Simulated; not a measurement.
CH4Cl3Ga: nudged elastic band

- system: CH4Cl3Ga
- method: RKS r2SCANh-D4/def2-SVP

One setting was made poor on purpose. It belongs to a series of runs on one base structure; here: band between the two ends. Figures and captions count atoms from 1; the log counts them from 0 in places.

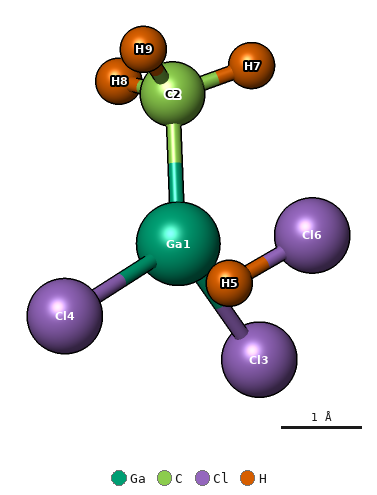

**Figure 1.** The structure as given in the input (ball-and-stick view, seen at an oblique angle; atoms are numbered from 1 in the order of the input). Sticks mark near contacts. Bond lengths as drawn: Cl–Ga 2.15 to 2.19 Å, Cl–H 1.30 Å, C–Ga 1.94 Å and C–H 1.10 Å.

## Input file
```yaml
crystal:
  periodic: [false, false, false]
  atoms:
    - { symbol: Ga, position_ang: [-0.333297, -0.674476, 0.083074] }
    - { symbol: C, position_ang: [-0.765195, 1.042666, -0.701252] }
    - { symbol: Cl, position_ang: [-0.370431, -2.539489, -0.984554] }
    - { symbol: Cl, position_ang: [-0.346828, -0.966824, 2.250667] }
    - { symbol: H, position_ang: [1.99834, -0.627141, 1.56384] }
    - { symbol: Cl, position_ang: [2.382865, -0.347672, 0.353716] }
    - { symbol: H, position_ang: [-0.266507, 1.146183, -1.673668] }
    - { symbol: H, position_ang: [-1.850777, 1.111607, -0.85612] }
    - { symbol: H, position_ang: [-0.448172, 1.855144, -0.035604] }
basis:
  gaussian: { orbitals: def2-SVP }
hamiltonian:
  xc: r2scanh
  dispersion: d4
neb:
  order_check: false
  images: 1
  f_tol: 0.05
  max_iterations: 60
  climbing: false
  final_atoms:
    - { symbol: Ga, position_ang: [0.32851494, -1.44882082, 0.6143658] }
    - { symbol: C, position_ang: [-0.2785374, 1.22196667, -0.5149435] }
    - { symbol: Cl, position_ang: [-0.67882271, -2.56489284, -0.88906207] }
    - { symbol: Cl, position_ang: [-0.71173518, -0.86781834, 2.3715949] }
    - { symbol: H, position_ang: [0.7524489, 0.987394, -0.21289532] }
    - { symbol: Cl, position_ang: [2.44465293, -1.25907319, 0.52821354] }
    - { symbol: H, position_ang: [-0.22264316, 1.96195127, -1.32250836] }
    - { symbol: H, position_ang: [-0.80231099, 0.34079622, -0.91280997] }
    - { symbol: H, position_ang: [-0.83156934, 1.62849504, 0.33814397] }
  initial_path:
    images:
      - { positions_ang: [[-0.333297, -0.674476, 0.083074], [-0.765195, 1.042666, -0.701252], [-0.370431, -2.539489, -0.984554], [-0.346828, -0.966824, 2.250667], [1.99834, -0.627141, 1.56384], [2.382865, -0.347672, 0.353716], [-0.266507, 1.146183, -1.673668], [-1.850777, 1.111607, -0.85612], [-0.448172, 1.855144, -0.035604]] }
      - { positions_ang: [[-0.12733824, -1.07449976, 0.55695293], [-0.27563243, 0.97131639, -0.49935712], [-0.68768699, -2.60704133, -0.72795008], [-0.66420859, -0.90740944, 2.55593745], [0.9498076, 0.37621056, -0.20796324], [2.40424403, -0.5071516, 0.2426929], [0.20415378, 1.82687226, -0.98244794], [-0.93336648, 0.53650152, -1.25801561], [-0.86997468, 1.38519939, 0.32024971]] }
      - { positions_ang: [[0.32851494, -1.44882082, 0.6143658], [-0.2785374, 1.22196667, -0.5149435], [-0.67882271, -2.56489284, -0.88906207], [-0.71173518, -0.86781834, 2.3715949], [0.7524489, 0.987394, -0.21289532], [2.44465293, -1.25907319, 0.52821354], [-0.22264316, 1.96195127, -1.32250836], [-0.80231099, 0.34079622, -0.91280997], [-0.83156934, 1.62849504, 0.33814397]] }
```

Machine: 4 threads of Arm Neoverse N1, 98 GiB of memory available, shared host.

Command:
```bash
dft run input.yaml --threads 4 --pin off --max-ram 5120MiB --backend cpu --events-out ev --progress --plain --runs-dir out
```

## Log
```
Engine: dft, aarch64-unknown-linux-gnu
Functional definition: r2SCANh
  parameter a = 0.1
  parameter k0 = 0.174
  parameter k1 = 0.065
  parameter a1 = 4.9479
  exchange = (1 - a)*r2scan_x(k0 = k0, k1 = k1, a1 = a1) + a*exact_x
  correlation = r2scan_c
1221 factors; integrals over basis functions are off by at most 4.7e-4 eV
mean field evaluation 1: about -91023.4475 eV, gradient 5.1e1 eV
mean field evaluation 2: about -91018.6545 eV, gradient 6.5e1 eV
mean field evaluation 4: about -91029.2412 eV, gradient 1.9e0 eV
mean field evaluation 8: about -91029.2448 eV, gradient 9.8e-2 eV
mean field evaluation 16: about -91029.2448 eV, gradient 2.1e-5 eV
mean field -91029.24481313 eV, -3345.2630450441 hartree, gradient 2.1e-5 eV, S^2 0.000000; 0 other end points of the search recorded, 0 dependent functions left out
the calculation of the forces begins
reference -91029.24482246 eV, -3345.2630453871 hartree; 46, 46 occupied and 74, 74 virtual orbitals, 1221 factors
1221 factors; integrals over basis functions are off by at most 1.1e-3 eV
mean field evaluation 32: about -91030.1796 eV, gradient 6.6e-5 eV
mean field -91030.17955719 eV, -3345.2973962549 hartree, gradient 6.6e-5 eV, S^2 0.000000; 0 other end points of the search recorded, 0 dependent functions left out
[... from here on the field's lines of each further geometry are left out, up to the last ...]
NEB iter   1: max|band force component| = 4.823e0 eV/Å  barrier→ = 0.9754 eV  barrier← = 1.9091 eV  Δτ_max = 0.2000 Å  (78 SCF iters)
NEB iter   2: max|band force component| = 2.939e0 eV/Å  barrier→ = 1.1696 eV  barrier← = 2.1033 eV  Δτ_max = 0.2000 Å  (29 SCF iters)
NEB iter   3: max|band force component| = 2.124e0 eV/Å  barrier→ = 1.4586 eV  barrier← = 2.3923 eV  Δτ_max = 0.2000 Å  (34 SCF iters)
NEB iter   4: max|band force component| = 2.320e0 eV/Å  barrier→ = 1.3567 eV  barrier← = 2.2904 eV  Δτ_max = 0.0856 Å  (34 SCF iters)
NEB iter   5: max|band force component| = 1.697e0 eV/Å  barrier→ = 1.0016 eV  barrier← = 1.9353 eV  Δτ_max = 0.0979 Å  (28 SCF iters)
NEB iter   6: max|band force component| = 7.473e-1 eV/Å  barrier→ = 0.6680 eV  barrier← = 1.6018 eV  Δτ_max = 0.1101 Å  (28 SCF iters)
NEB iter   7: max|band force component| = 7.272e-1 eV/Å  barrier→ = 0.5481 eV  barrier← = 1.4818 eV  Δτ_max = 0.1973 Å  (29 SCF iters)
NEB iter   8: max|band force component| = 3.421e-1 eV/Å  barrier→ = 0.3924 eV  barrier← = 1.3261 eV  Δτ_max = 0.1946 Å  (27 SCF iters)
NEB iter   9: max|band force component| = 2.786e-1 eV/Å  barrier→ = 0.2805 eV  barrier← = 1.2142 eV  Δτ_max = 0.1946 Å  (28 SCF iters)
NEB iter  10: max|band force component| = 2.058e-1 eV/Å  barrier→ = 0.2127 eV  barrier← = 1.1464 eV  Δτ_max = 0.1985 Å  (26 SCF iters)
NEB iter  11: max|band force component| = 3.963e0 eV/Å  barrier→ = 1.1895 eV  barrier← = 2.1232 eV  Δτ_max = 0.0965 Å  (33 SCF iters)
NEB iter  12: max|band force component| = 1.392e0 eV/Å  barrier→ = 0.4372 eV  barrier← = 1.3709 eV  Δτ_max = 0.1967 Å  (28 SCF iters)
NEB iter  13: max|band force component| = 6.604e-1 eV/Å  barrier→ = 0.2034 eV  barrier← = 1.1371 eV  Δτ_max = 0.1979 Å  (26 SCF iters)
NEB iter  14: max|band force component| = 3.316e-1 eV/Å  barrier→ = 0.1902 eV  barrier← = 1.1239 eV  Δτ_max = 0.1972 Å  (27 SCF iters)
NEB iter  15: max|band force component| = 2.199e-1 eV/Å  barrier→ = 0.1725 eV  barrier← = 1.1062 eV  Δτ_max = 0.2000 Å  (29 SCF iters)
NEB iter  16: max|band force component| = 2.495e-1 eV/Å  barrier→ = 0.1747 eV  barrier← = 1.1084 eV  Δτ_max = 0.0978 Å  (27 SCF iters)
NEB iter  17: max|band force component| = 1.595e-1 eV/Å  barrier→ = 0.1599 eV  barrier← = 1.0936 eV  Δτ_max = 0.0996 Å  (28 SCF iters)
NEB iter  18: max|band force component| = 8.323e-2 eV/Å  barrier→ = 0.1562 eV  barrier← = 1.0899 eV  Δτ_max = 0.0999 Å  (28 SCF iters)
NEB iter  19: max|band force component| = 9.615e-2 eV/Å  barrier→ = 0.1527 eV  barrier← = 1.0864 eV  Δτ_max = 0.0500 Å  (28 SCF iters)
NEB iter  20: max|band force component| = 8.800e-2 eV/Å  barrier→ = 0.1504 eV  barrier← = 1.0841 eV  Δτ_max = 0.0500 Å  (28 SCF iters)
NEB iter  21: max|band force component| = 1.016e-1 eV/Å  barrier→ = 0.1480 eV  barrier← = 1.0817 eV  Δτ_max = 0.0250 Å  (27 SCF iters)
NEB iter  22: max|band force component| = 1.035e-1 eV/Å  barrier→ = 0.1466 eV  barrier← = 1.0803 eV  Δτ_max = 0.0125 Å  (27 SCF iters)
NEB iter  23: max|band force component| = 7.883e-2 eV/Å  barrier→ = 0.1456 eV  barrier← = 1.0793 eV  Δτ_max = 0.0125 Å  (27 SCF iters)
the calculation of the forces begins
reference -91029.10033617 eV, -3345.2577356139 hartree; 46, 46 occupied and 74, 74 virtual orbitals, 1221 factors
1221 factors; integrals over basis functions are off by at most 4.2e-4 eV
mean field evaluation 224: about -91029.1003 eV, gradient 8.7e-3 eV
mean field -91029.10032670 eV, -3345.2577352661 hartree, gradient 1.8e-5 eV, S^2 0.000000; 1 other end points of the search recorded, 0 dependent functions left out
the calculation of the forces begins
reference -91029.10033617 eV, -3345.2577356139 hartree; 46, 46 occupied and 74, 74 virtual orbitals, 1221 factors
NEB iter  24: max|band force component| = 3.643e-2 eV/Å  barrier→ = 0.1448 eV  barrier← = 1.0785 eV  Δτ_max = 0.0000 Å  (55 SCF iters)
```

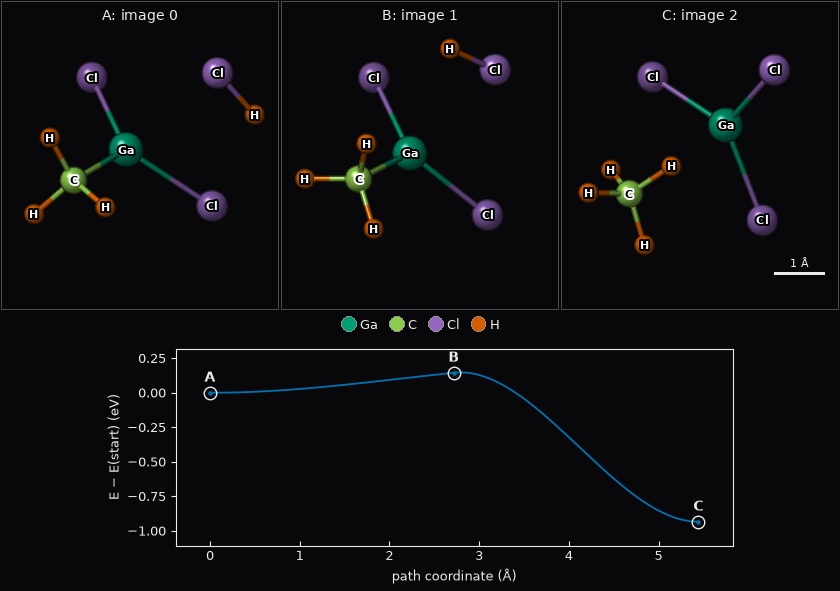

**Figure 2.** Images of the last band (counted from 0; ball-and-stick, seen at a tilt) above the energy along the path; the line is a cubic interpolation that uses the forces. The highest image is number 1, 0.145 eV above the start and 1.079 eV above the end; the end lies 0.934 eV below the start. The path is 5.44 Å long. The band converged in 24 iterations.

```
Total energy: -91029.17518363 eV, -3345.2604862075 hartree
Atom 0 at    -0.448413    -0.800554     0.394471 Å, force    -0.004249     0.018230    -0.012303 eV/Å
Atom 1 at    -0.748194     0.932219    -0.440196 Å, force    -0.007816    -0.009796     0.003239 eV/Å
Atom 2 at    -0.326495    -2.600696    -0.784355 Å, force     0.015805     0.002154    -0.010758 eV/Å
Atom 3 at    -0.798026    -1.153905     2.490128 Å, force     0.036006     0.008333    -0.023570 eV/Å
Atom 4 at     2.434986     0.229423    -0.476439 Å, force     0.014623    -0.071784     0.050622 eV/Å
Atom 5 at     2.307171    -0.411631     0.635840 Å, force     0.008186     0.027931    -0.007656 eV/Å
Atom 6 at     0.187569     1.347972    -0.837522 Å, force    -0.017272    -0.003276     0.004205 eV/Å
Atom 7 at    -1.450524     0.820703    -1.276974 Å, force    -0.033177     0.017225     0.019343 eV/Å
Atom 8 at    -1.158076     1.636466     0.295147 Å, force    -0.012106     0.010983    -0.023123 eV/Å
Dipole moment:     0.432389     0.724324    -0.431101 e Å
this run last wrote the band of iteration 24 to [file]
```

## The last band as extended XYZ (Å, eV, eV/Å)
```
9
Properties=species:S:1:pos:R:3:forces:R:3 image=0 energy=-91029.31999
Ga   -0.3333   -0.6745    0.0831    0.0091  -0.0010  -0.0139
C    -0.7652    1.0427   -0.7013   -0.0017  -0.0017  -0.0061
Cl   -0.3704   -2.5395   -0.9846    0.0016   0.0017   0.0010
Cl   -0.3468   -0.9668    2.2507   -0.0052  -0.0033   0.0207
H     1.9983   -0.6271    1.5638    0.0005  -0.0008  -0.0056
Cl    2.3829   -0.3477    0.3537    0.0008  -0.0030   0.0036
H    -0.2665    1.1462   -1.6737   -0.0022   0.0034   0.0000
H    -1.8508    1.1116   -0.8561   -0.0028   0.0028   0.0024
H    -0.4482    1.8551   -0.0356   -0.0002   0.0020  -0.0021
9
Properties=species:S:1:pos:R:3:forces:R:3 image=1 energy=-91029.17517
Ga   -0.4484   -0.8006    0.3945   -0.0042   0.0182  -0.0123
C    -0.7482    0.9322   -0.4402   -0.0078  -0.0098   0.0032
Cl   -0.3265   -2.6007   -0.7844    0.0158   0.0022  -0.0108
Cl   -0.7980   -1.1539    2.4901    0.0360   0.0083  -0.0236
H     2.4350    0.2294   -0.4764    0.0146  -0.0718   0.0506
Cl    2.3072   -0.4116    0.6358    0.0082   0.0279  -0.0077
H     0.1876    1.3480   -0.8375   -0.0173  -0.0033   0.0042
H    -1.4505    0.8207   -1.2770   -0.0332   0.0172   0.0193
H    -1.1581    1.6365    0.2951   -0.0121   0.0110  -0.0231
9
Properties=species:S:1:pos:R:3:forces:R:3 image=2 energy=-91030.25369
Ga    0.3285   -1.4488    0.6144    0.0019  -0.0008   0.0006
C    -0.2785    1.2220   -0.5149   -0.0055   0.0068   0.0036
Cl   -0.6788   -2.5649   -0.8891   -0.0001   0.0011   0.0003
Cl   -0.7117   -0.8678    2.3716    0.0015  -0.0001  -0.0021
H     0.7524    0.9874   -0.2129   -0.0013   0.0003   0.0006
Cl    2.4447   -1.2591    0.5282   -0.0041   0.0014   0.0001
H    -0.2226    1.9620   -1.3225    0.0008  -0.0047   0.0042
H    -0.8023    0.3408   -0.9128    0.0006   0.0012   0.0018
H    -0.8316    1.6285    0.3381    0.0062  -0.0051  -0.0092
```

## Summary

```tsv
quantity	value
outcome	converged
highest image above the start	0.145 eV
highest image above the end	1.079 eV
wall time	2.7 min (CPU time 10 min)
peak memory	0.37 GiB
```

A deliberately poor setting: few images. Whether the highest image is a saddle point, and of what order, was not checked.
